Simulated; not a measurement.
# Geometry relaxation, with input and output: CmCoSi (part 2 of 3)

Continued. System: CmCoSi (P-6m2, 3 atoms in the cell). Method: DFT PBEsol, scalar-relativistic, plane waves, PAW, spin-polarised; cutoff 420 eV, 6×6×4 k-mesh, Gaussian smearing of 0.05 eV, collinear spins. The structure was built on a prototype by a generator; it need not be a known phase. It belongs to a series of runs on one base structure; here: volume 18.731 Å³/atom.

Geometry of the input (Å; fractional positions):
```
3.9342  -0.0000  0.0000
-1.9671  3.4071  0.0000
0.0000  0.0000  4.1922
Cm 0.0000  0.0000  0.0000
Co 0.6667  0.3333  0.5000
Si 0.3333  0.6667  0.5000
```

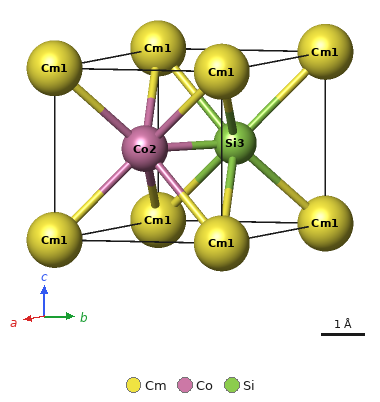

Fig. 1: The geometry at step 3 of the log (ball-and-stick view of the cell of the calculation, seen at an oblique angle; atoms are numbered from 1 in the order of the input).

**Log, continued**
```
SCF iter   1: F=—  HF=-21709.794482 eV  |F-HF|=—  |Δ(HF+E_count)|=         —  Δρ=1.71e-3 (↑1.26e-3 ↓1.71e-3)  dr2=3.11e-4  dr2_m=1.06e-3  M=6.916 μB ∫|m|=7.041 μB  β_m=0.65  ethr=7.83e-7  ⟨swp⟩=2.7  Hψ=6607  notcnv=0
preconditioner: auto → Kerker (q_TF=auto, 2.567 Å⁻¹)  [metal: Δε(μ)=0.018 eV  Ē_g=8.614 eV  σ=0.050 eV  W_gap=0.19  n_scr=20 (ndim 8)  ℏωp=26.7 eV  f_vac=0.000  D(μ)=3.33/eV (n_scr^D=28)]
spin=Collinear: Kerker preconditioning applied to the charge; magnetization (m = ρ↑ − ρ↓) channel mixes plain (no charge-response kernel on spin).
SCF iter   2: F=—  HF=-21709.794540 eV  |F-HF|=—  |Δ(HF+E_count)|=   5.87e-5  Δρ=9.94e-4 (↑9.94e-4 ↓5.86e-4)  dr2=1.23e-4  dr2_m=2.96e-4  M=6.909 μB ∫|m|=7.043 μB  β_m=0.65  ethr=7.83e-7  ⟨swp⟩=2.5  Hψ=1989  notcnv=0
SCF iter   3: F=—  HF=-21709.794693 eV  |F-HF|=—  |Δ(HF+E_count)|=   1.52e-4  Δρ=5.25e-4 (↑1.39e-4 ↓5.25e-4)  dr2=7.72e-5  dr2_m=3.68e-5  M=6.904 μB ∫|m|=7.044 μB  β_m=0.62  ethr=3.15e-7  ⟨swp⟩=2.0  Hψ=1999  notcnv=0
SCF iter   4: F=—  HF=-21709.794641 eV  |F-HF|=—  |Δ(HF+E_count)|=   5.12e-5  Δρ=1.89e-4 (↑1.89e-4 ↓8.11e-5)  dr2=3.51e-5  dr2_m=3.28e-6  M=6.901 μB ∫|m|=7.045 μB  β_m=0.79  ethr=1.98e-7  ⟨swp⟩=2.0  Hψ=1993  notcnv=0
SCF iter   5: F=—  HF=-21709.794657 eV  |F-HF|=—  |Δ(HF+E_count)|=   1.53e-5  Δρ=6.20e-5 (↑6.20e-5 ↓3.53e-5)  dr2=8.57e-6  dr2_m=2.14e-7  M=6.900 μB ∫|m|=7.045 μB  β_m=0.90  ethr=9.01e-8  ⟨swp⟩=2.0  Hψ=1632  notcnv=0
SCF iter   6: F=—  HF=-21709.794657 eV  |F-HF|=—  |Δ(HF+E_count)|=   3.88e-7  Δρ=2.86e-5 (↑2.81e-5 ↓2.86e-5)  dr2=6.77e-7  dr2_m=1.25e-7  M=6.899 μB ∫|m|=7.045 μB  β_m=0.90  ethr=2.20e-8  ⟨swp⟩=2.5  Hψ=1885  notcnv=0
SCF iter   7: F=—  HF=-21709.794657 eV  |F-HF|=—  |Δ(HF+E_count)|=   1.47e-7  Δρ=1.95e-5 (↑9.63e-6 ↓1.95e-5)  dr2=2.46e-7  dr2_m=1.64e-8  M=6.899 μB ∫|m|=7.045 μB  β_m=0.95  ethr=1.73e-9  ⟨swp⟩=2.0  Hψ=1778  notcnv=0
SCF iter   8: F=—  HF=-21709.794657 eV  |F-HF|=—  |Δ(HF+E_count)|=   1.68e-7  Δρ=5.98e-6 (↑2.98e-6 ↓5.98e-6)  dr2=3.85e-8  dr2_m=1.98e-9  M=6.899 μB ∫|m|=7.045 μB  β_m=0.98  ethr=6.30e-10  ⟨swp⟩=2.0  Hψ=1951  notcnv=0
SCF iter   9: F=—  HF=-21709.794657 eV  |F-HF|=—  |Δ(HF+E_count)|=   8.06e-8  Δρ=1.31e-5 (↑1.28e-5 ↓1.31e-5)  dr2=3.38e-7  dr2_m=1.22e-9  M=6.899 μB ∫|m|=7.045 μB  β_m=0.99  ethr=9.88e-11  ⟨swp⟩=2.2  Hψ=1860  notcnv=0
SCF iter  10: F=-21709.794657 eV  HF=-21709.794657 eV  |F-HF|=5.19e-9  |Δ(HF+E_count)|=   1.80e-8  Δρ=1.74e-6 (↑1.35e-6 ↓1.74e-6)  dr2=5.84e-9  dr2_m=7.51e-11  M=6.899 μB ∫|m|=7.045 μB  ethr=9.88e-11  ⟨swp⟩=2.0  Hψ=3346  notcnv=0
SCF 2 converged in 10 iterations: F = -21709.794657 eV  dr2 = 5.84e-9
relax step   2: F+E_penalty+E_count = -21709.79465719 eV  Δ(F+E_penalty+E_count) = -3.126e-3 eV  max|allowed force component| = 8.635e-17 eV/Å  Δτ_max = 0.0000 Å  P = -5.403 GPa  Ω = 56.194 Å³  energy of the carried Pulay correction = +8.342e-6 eV  fix = [volume]  reactions: volume -5.403 GPa  (10 SCF iters, dr2 threshold 3.00e-7 eV, accepted)
iter 1 solved again at ethr=5.74e-6 eV; its pass at ethr=3.10e-3 eV (dr2=2.24e-3 eV) is discarded
SCF iter   1: F=—  HF=-21709.800102 eV  |F-HF|=—  |Δ(HF+E_count)|=         —  Δρ=4.29e-3 (↑3.18e-3 ↓4.29e-3)  dr2=2.28e-3  dr2_m=6.63e-3  M=6.775 μB ∫|m|=7.057 μB  β_m=0.65  ethr=5.74e-6  ⟨swp⟩=2.1  Hψ=6737  notcnv=0
preconditioner: auto → Kerker (q_TF=auto, 2.567 Å⁻¹)  [metal: Δε(μ)=0.031 eV  Ē_g=8.607 eV  σ=0.050 eV  W_gap=0.33  n_scr=20 (ndim 8)  ℏωp=26.7 eV  f_vac=0.000  D(μ)=3.73/eV (n_scr^D=28)]
spin=Collinear: Kerker preconditioning applied to the charge; magnetization (m = ρ↑ − ρ↓) channel mixes plain (no charge-response kernel on spin).
SCF iter   2: F=—  HF=-21709.801077 eV  |F-HF|=—  |Δ(HF+E_count)|=   9.75e-4  Δρ=2.99e-3 (↑2.99e-3 ↓1.88e-3)  dr2=6.96e-4  dr2_m=2.92e-3  M=6.743 μB ∫|m|=7.072 μB  β_m=0.65  ethr=5.74e-6  ⟨swp⟩=2.5  Hψ=2213  notcnv=0
SCF iter   3: F=—  HF=-21709.802034 eV  |F-HF|=—  |Δ(HF+E_count)|=   9.57e-4  Δρ=1.86e-3 (↑8.66e-4 ↓1.86e-3)  dr2=4.03e-4  dr2_m=8.96e-4  M=6.721 μB ∫|m|=7.084 μB  β_m=0.80  ethr=1.79e-6  ⟨swp⟩=2.0  Hψ=2330  notcnv=0
SCF iter   4: F=—  HF=-21709.801964 eV  |F-HF|=—  |Δ(HF+E_count)|=         —  Δρ=7.01e-4 (↑4.84e-4 ↓7.01e-4)  dr2=5.22e-4  dr2_m=2.94e-5  M=6.706 μB ∫|m|=7.094 μB  β_m=0.80  ethr=1.03e-6  ⟨swp⟩=2.0  Hψ=2066  notcnv=0
Mixer restart at iter 4: flushing history
SCF iter   5: F=—  HF=-21709.802094 eV  |F-HF|=—  |Δ(HF+E_count)|=   1.30e-4  Δρ=6.42e-4 (↑6.00e-4 ↓6.42e-4)  dr2=3.39e-4  dr2_m=1.72e-6  M=6.707 μB ∫|m|=7.095 μB  β_m=0.60  ethr=1.03e-6  ⟨swp⟩=2.1  Hψ=2240  notcnv=0
SCF iter   6: F=—  HF=-21709.801949 eV  |F-HF|=—  |Δ(HF+E_count)|=   1.45e-4  Δρ=9.40e-5 (↑8.10e-5 ↓9.40e-5)  dr2=2.67e-5  dr2_m=1.53e-6  M=6.707 μB ∫|m|=7.095 μB  β_m=0.77  ethr=8.70e-7  ⟨swp⟩=2.0  Hψ=1991  notcnv=0
SCF iter   7: F=—  HF=-21709.801945 eV  |F-HF|=—  |Δ(HF+E_count)|=   3.77e-6  Δρ=7.57e-5 (↑4.09e-5 ↓7.57e-5)  dr2=3.52e-6  dr2_m=2.49e-7  M=6.707 μB ∫|m|=7.095 μB  β_m=0.88  ethr=6.85e-8  ⟨swp⟩=2.0  Hψ=1662  notcnv=0
SCF iter   8: F=—  HF=-21709.801946 eV  |F-HF|=—  |Δ(HF+E_count)|=   1.08e-6  Δρ=2.83e-5 (↑1.84e-5 ↓2.83e-5)  dr2=6.60e-7  dr2_m=5.13e-8  M=6.707 μB ∫|m|=7.096 μB  β_m=0.91  ethr=9.03e-9  ⟨swp⟩=2.0  Hψ=1989  notcnv=0
SCF iter   9: F=—  HF=-21709.801947 eV  |F-HF|=—  |Δ(HF+E_count)|=   4.09e-7  Δρ=1.39e-5 (↑8.01e-6 ↓1.39e-5)  dr2=2.60e-7  dr2_m=5.74e-9  M=6.707 μB ∫|m|=7.096 μB  β_m=0.89  ethr=1.69e-9  ⟨swp⟩=2.4  Hψ=1768  notcnv=0
SCF iter  10: F=—  HF=-21709.801947 eV  |F-HF|=—  |Δ(HF+E_count)|=   1.93e-7  Δρ=6.37e-6 (↑2.04e-6 ↓6.37e-6)  dr2=1.75e-8  dr2_m=8.22e-9  M=6.707 μB ∫|m|=7.096 μB  β_m=0.94  ethr=6.66e-10  ⟨swp⟩=2.2  Hψ=1806  notcnv=0
SCF iter  11: F=—  HF=-21709.801947 eV  |F-HF|=—  |Δ(HF+E_count)|=   3.14e-9  Δρ=2.21e-6 (↑1.45e-6 ↓2.21e-6)  dr2=6.51e-9  dr2_m=1.75e-10  M=6.707 μB ∫|m|=7.096 μB  β_m=0.97  ethr=4.49e-11  ⟨swp⟩=2.3  Hψ=2032  notcnv=0
SCF iter  12: F=-21709.801947 eV  HF=-21709.801947 eV  |F-HF|=2.86e-8  |Δ(HF+E_count)|=   1.31e-8  Δρ=4.27e-6 (↑3.38e-6 ↓4.27e-6)  dr2=3.19e-8  dr2_m=2.91e-10  M=6.707 μB ∫|m|=7.096 μB  ethr=1.67e-11  ⟨swp⟩=1.8  Hψ=3206  notcnv=0
SCF 3 converged in 12 iterations: F = -21709.801947 eV  dr2 = 3.19e-8
  greatest PAW one-centre occupation: 1.001 electrons in one spin orbital (limit 2), on the Co atom at site 1 (counted from 0), in its partial waves of l = 1
relax step   3: F+E_penalty+E_count = -21709.80194695 eV  Δ(F+E_penalty+E_count) = -7.290e-3 eV  max|allowed force component| = 1.203e-16 eV/Å  Δτ_max = 0.0000 Å  P = -6.079 GPa  Ω = 56.194 Å³  energy of the carried Pulay correction = +2.927e-5 eV  fix = [volume]  reactions: volume -6.079 GPa  (12 SCF iters, dr2 threshold 3.00e-7 eV, accepted)
Basis set: ecut = 420 eV, 1093 PW (Γ), exchange–correlation on 54×54×60 points (8 copies of the dense FFT grid, shifted against one another)
iter 1 solved again at ethr=8.17e-6 eV; its pass at ethr=3.10e-3 eV (dr2=3.19e-3 eV) is discarded
SCF iter   1: F=—  HF=-21709.794376 eV  |F-HF|=—  |Δ(HF+E_count)|=         —  Δρ=3.04e-3 (↑3.03e-3 ↓3.04e-3)  dr2=3.35e-3  dr2_m=3.76e-3  M=6.720 μB ∫|m|=7.072 μB  β_m=0.65  ethr=8.17e-6  ⟨swp⟩=2.0  Hψ=6861  notcnv=0
preconditioner: auto → Kerker (q_TF=auto, 2.567 Å⁻¹)  [metal: Δε(μ)=0.020 eV  Ē_g=8.586 eV  σ=0.050 eV  W_gap=0.22  n_scr=20 (ndim 8)  ℏωp=26.7 eV  f_vac=0.000  D(μ)=4.14/eV (n_scr^D=58)]
spin=Collinear: Kerker preconditioning applied to the charge; magnetization (m = ρ↑ − ρ↓) channel mixes plain (no charge-response kernel on spin).
SCF iter   2: F=—  HF=-21709.795068 eV  |F-HF|=—  |Δ(HF+E_count)|=   6.92e-4  Δρ=1.80e-3 (↑1.08e-3 ↓1.80e-3)  dr2=1.01e-3  dr2_m=6.76e-4  M=6.724 μB ∫|m|=7.070 μB  β_m=0.56  ethr=8.17e-6  ⟨swp⟩=2.0  Hψ=2271  notcnv=0
SCF iter   3: F=—  HF=-21709.795799 eV  |F-HF|=—  |Δ(HF+E_count)|=   7.31e-4  Δρ=7.35e-4 (↑7.35e-4 ↓7.05e-4)  dr2=1.83e-4  dr2_m=2.22e-4  M=6.727 μB ∫|m|=7.069 μB  β_m=0.65  ethr=2.59e-6  ⟨swp⟩=2.0  Hψ=2200  notcnv=0
SCF iter   4: F=—  HF=-21709.796010 eV  |F-HF|=—  |Δ(HF+E_count)|=   2.11e-4  Δρ=5.12e-4 (↑1.53e-4 ↓5.12e-4)  dr2=2.31e-4  dr2_m=1.94e-5  M=6.731 μB ∫|m|=7.066 μB  β_m=0.82  ethr=4.68e-7  ⟨swp⟩=2.0  Hψ=1807  notcnv=0
SCF iter   5: F=—  HF=-21709.796208 eV  |F-HF|=—  |Δ(HF+E_count)|=   1.98e-4  Δρ=1.33e-4 (↑8.55e-5 ↓1.33e-4)  dr2=4.85e-5  dr2_m=6.27e-7  M=6.734 μB ∫|m|=7.065 μB  β_m=0.91  ethr=4.68e-7  ⟨swp⟩=2.0  Hψ=1656  notcnv=0
SCF iter   6: F=—  HF=-21709.796217 eV  |F-HF|=—  |Δ(HF+E_count)|=   8.36e-6  Δρ=7.07e-5 (↑7.07e-5 ↓3.40e-5)  dr2=3.52e-6  dr2_m=5.97e-7  M=6.734 μB ∫|m|=7.065 μB  β_m=0.89  ethr=1.24e-7  ⟨swp⟩=2.1  Hψ=1678  notcnv=0
SCF iter   7: F=—  HF=-21709.796216 eV  |F-HF|=—  |Δ(HF+E_count)|=   7.80e-7  Δρ=3.04e-5 (↑3.04e-5 ↓2.27e-5)  dr2=2.75e-7  dr2_m=3.19e-7  M=6.734 μB ∫|m|=7.065 μB  β_m=0.87  ethr=9.03e-9  ⟨swp⟩=2.0  Hψ=1803  notcnv=0
SCF iter   8: F=—  HF=-21709.796215 eV  |F-HF|=—  |Δ(HF+E_count)|=   3.99e-7  Δρ=1.34e-5 (↑1.34e-5 ↓1.02e-5)  dr2=2.66e-7  dr2_m=1.88e-8  M=6.734 μB ∫|m|=7.065 μB  β_m=0.94  ethr=7.06e-10  ⟨swp⟩=2.1  Hψ=1852  notcnv=0
SCF iter   9: F=—  HF=-21709.796216 eV  |F-HF|=—  |Δ(HF+E_count)|=   3.80e-7  Δρ=7.52e-6 (↑7.32e-6 ↓7.52e-6)  dr2=9.45e-8  dr2_m=1.83e-9  M=6.734 μB ∫|m|=7.065 μB  β_m=0.97  ethr=6.83e-10  ⟨swp⟩=2.1  Hψ=1746  notcnv=0
SCF iter  10: F=-21709.796216 eV  HF=-21709.796216 eV  |F-HF|=6.39e-8  |Δ(HF+E_count)|=   6.92e-8  Δρ=6.12e-6 (↑4.69e-6 ↓6.12e-6)  dr2=6.97e-8  dr2_m=3.88e-10  M=6.734 μB ∫|m|=7.065 μB  ethr=2.42e-10  ⟨swp⟩=2.4  Hψ=4218  notcnv=0
SCF 4 converged in 10 iterations: F = -21709.796216 eV  dr2 = 6.97e-8
relax step   4: F+E_penalty+E_count = -21709.79621575 eV  Δ(F+E_penalty+E_count) = +5.731e-3 eV  max|allowed force component| = 9.946e-17 eV/Å  Δτ_max = 0.0000 Å  P = -6.816 GPa  Ω = 56.194 Å³  energy of the carried Pulay correction = +5.779e-5 eV  fix = [volume]  (10 SCF iters, dr2 threshold 3.00e-7 eV, rejected (line search))
iter 1 solved again at ethr=4.82e-6 eV; its pass at ethr=3.10e-3 eV (dr2=1.88e-3 eV) is discarded
```

Timing: a run of the PBEsol fixed-volume relaxation behind this (3 atoms in its input) needed 31 s of wall time on 4 threads (processor not recorded). The command was `dft run input.yaml --threads 4 --pin off --max-ram 4096MiB --backend cpu --events-out ev --progress --plain --runs-dir out`. The program was a development build.
